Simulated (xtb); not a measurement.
# GFN2-xTB run of CH3ClOSn (SMILES C[O][Sn][Cl])

We compute a geometry optimisation of CH3ClOSn. 

The results are computed with xtb 6.7.1.

1 further run of the same task is left out (set aside as unsound or not needed).

## 1. The structure to begin with

CH3ClOSn has 7 atoms, charge 0, and is taken as a singlet. As SMILES, `C[O][Sn][Cl]`. All atoms were displaced at random from a relaxed shape. The run starts from this shape.

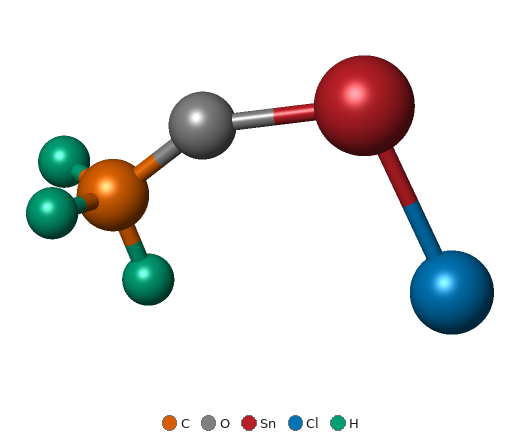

The structure, seen from a chosen angle (carbon orange, oxygen grey, tin red, chlorine blue, hydrogen teal).

## 2. A structure relaxation at GFN2-xTB

File input.inp:

```
$opt
   hessian=old
$end
```

File mol.xyz:

```xyz
7
start
C     -0.00867000     0.98010000     0.09202000
O      0.53506000    -0.04770000    -0.65073000
Sn     0.67926000    -1.93293000    -1.03882000
Cl    -0.88649000    -2.98594000     0.49699000
H     -0.38689000     1.74114000    -0.43630000
H     -0.84141000     0.58877000     0.73627000
H      0.84281000     1.40806000     0.77841000
```

The run is started by

```console
xtb mol.xyz --input input.inp -c 0 -o tight -P 1 > mol.out 2> xtb.err
```

Output:

```text
* xtb version 6.7.1
[...]
          :  # basis functions                  31          :
[...]
          :  # electrons                        24          :
[...]
          :  Hamiltonian                  GFN2-xTB          :
[...]
          :  net charge                          0          :
          :  unpaired electrons                  0          :
[...]
   *** convergence criteria satisfied after 21 iterations ***
[...]
   *** GEOMETRY OPTIMIZATION CONVERGED AFTER 19 ITERATIONS ***
[...]
   *** convergence criteria satisfied after 3 iterations ***
[...]
         ::                     SUMMARY                     ::
         :::::::::::::::::::::::::::::::::::::::::::::::::::::
         :: total energy             -14.490352195272 Eh    ::
         :: gradient norm              0.000233121263 Eh/a0 ::
         :: HOMO-LUMO gap              3.983935164319 eV    ::
         ::.................................................::
         :: SCC energy               -14.549645459357 Eh    ::
         :: -> isotropic ES            0.015382049858 Eh    ::
         :: -> anisotropic ES          0.005215439153 Eh    ::
         :: -> anisotropic XC         -0.001245273990 Eh    ::
         :: -> dispersion             -0.004359547241 Eh    ::
         :: repulsion energy           0.059293264085 Eh    ::
         :: add. restraining           0.000000000000 Eh    ::
         :: total charge               0.000000000000 e     ::
         :::::::::::::::::::::::::::::::::::::::::::::::::::::
[...]
        12        2.0000           -0.4003180             -10.8932 (HOMO)
        13                         -0.2539111              -6.9093 (LUMO)
[...]
     #   Z          covCN         q      C6AA      α(0)
     1   6 C        3.630     0.053    20.086     6.454
     2   8 O        1.616    -0.445    21.756     6.296
     3  50 Sn       1.576     0.507   439.993    45.164
     4  17 Cl       0.804    -0.221   106.012    15.751
     5   1 H        0.924     0.036     2.503     2.474
     6   1 H        0.924     0.033     2.538     2.491
     7   1 H        0.924     0.036     2.503     2.474
[...]
molecular dipole:
                 x           y           z       tot (Debye)
 q only:        0.506      -0.303      -0.608
   full:        1.030      -0.270      -1.183       4.045
molecular quadrupole (traceless):
[...]
          | TOTAL ENERGY              -14.490352195272 Eh   |
          | GRADIENT NORM               0.000233121263 Eh/α |
          | HOMO-LUMO GAP               3.983935164319 eV   |
           -------------------------------------------------
[...]
```

Standard error:

```text
normal termination of xtb
```

Wall time 0.18 s (1 thread of Intel Xeon at 2.70GHz, shared host).

The path in brief:

```tsv
step	energy from the first frame kept (eV)
0	0.0000
1	-0.2858
2	-0.2822
3	-0.3397
4	-0.3413
5	-0.3418
6	-0.3419
7	-0.3420
8	-0.3420
9	-0.3421
10	-0.3421
11	-0.3422
12	-0.3422
13	-0.3422
14	-0.3423
15	-0.3423
16	-0.3424
17	-0.3424
18	-0.3424
```

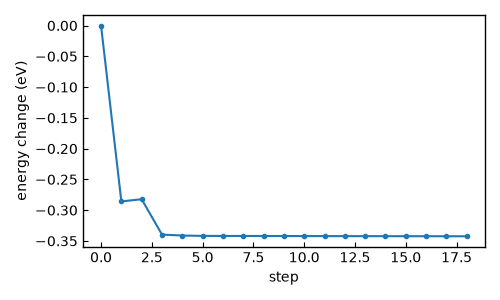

Energy along the run.

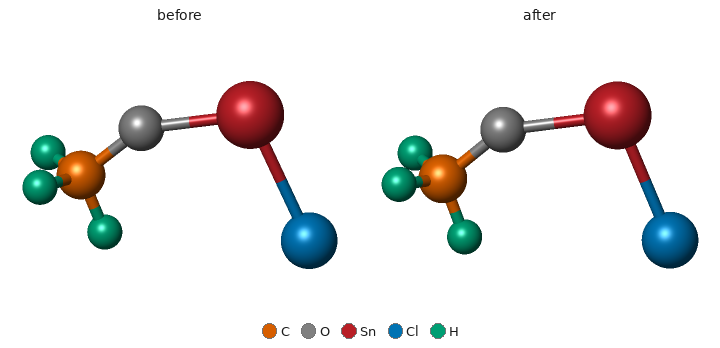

Before and after, at one scale.

After the run. Bond lengths: C1–O2 1.403 Å, O2–Sn3 2.016 Å, Sn3–Cl4 2.372 Å, C1–H5 1.093 Å, C1–H6 1.093 Å, C1–H7 1.093 Å. Angles: C1–O2–Sn3 148.6°, O2–Sn3–Cl4 102.4°, O2–C1–H5 109.3°, O2–C1–H6 111.4°, O2–C1–H7 109.3°, H5–C1–H6 108.9°, H5–C1–H7 108.8°, H6–C1–H7 108.9°.

## 3. What came out

Level: GFN2-xTB.

```
                      quantity          value
       total energy at the end   -14.49035 Eh
                 dipole moment         4.04 D
                   HOMO energy      -10.89 eV
                   LUMO energy       -6.91 eV
                 HOMO–LUMO gap        3.98 eV
             dispersion energy  -11.45 kJ/mol
mean polarisability (D4 model)     81.1 bohr³
```

**Reading.** At the final geometry: Bond lengths: C1–O2 1.403 Å, O2–Sn3 2.016 Å, Sn3–Cl4 2.372 Å, C1–H5 1.093 Å, C1–H6 1.093 Å, C1–H7 1.093 Å. Angles: C1–O2–Sn3 148.6°, O2–Sn3–Cl4 102.4°, O2–C1–H5 109.3°, O2–C1–H6 111.4°, O2–C1–H7 109.3°, H5–C1–H6 108.9°, H5–C1–H7 108.8°, H6–C1–H7 108.9°. The optimisation took 19 steps and changed the energy by -0.342 eV.
